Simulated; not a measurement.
# Work function of CdS (0001), 6 units

A slab of CdS (0001), 6 units between vacuum on both sides (PBE, 12 × 12 k-points in the plane). The curve is the electrostatic potential energy of an electron, averaged over planes parallel to the surface; zero is the Fermi level.

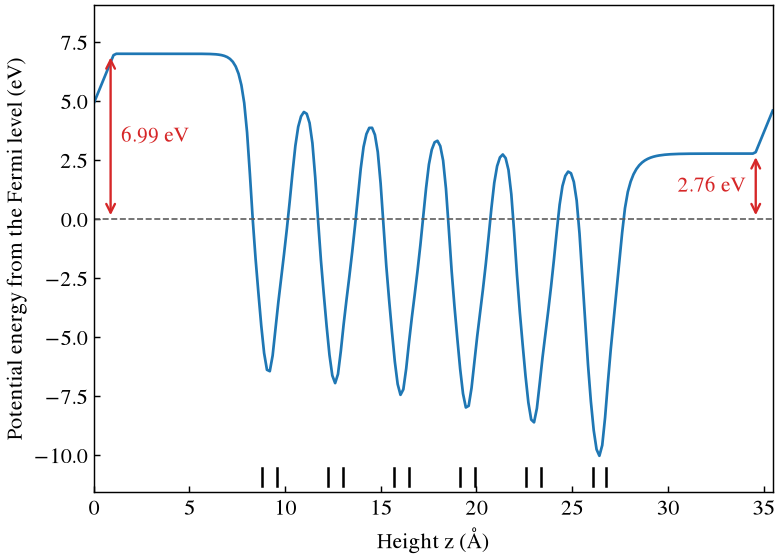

Away from the slab the potential is flat, and its height above the Fermi level is the work function: 2.76 eV on the upper face and 6.99 eV on the lower one. The difference of 4.23 eV is the step that the slab's dipole makes between its two sides. The kink at the cell's edge is the counter-step of the dipole correction. The ticks at the foot mark the 12 atomic layers, 18.0 Å from the first to the last. Near the atoms the curve depends on how their cores are smoothed; only its flat parts count here.

Unless a measurement is named, the values are calculated.

Cost of the run (SCF and DOS, PBE, CdS, 12 atoms, k-mesh 12×12×1, cutoff 420 eV): 22 s of wall time on 8 threads of Arm Neoverse V2, shared host.
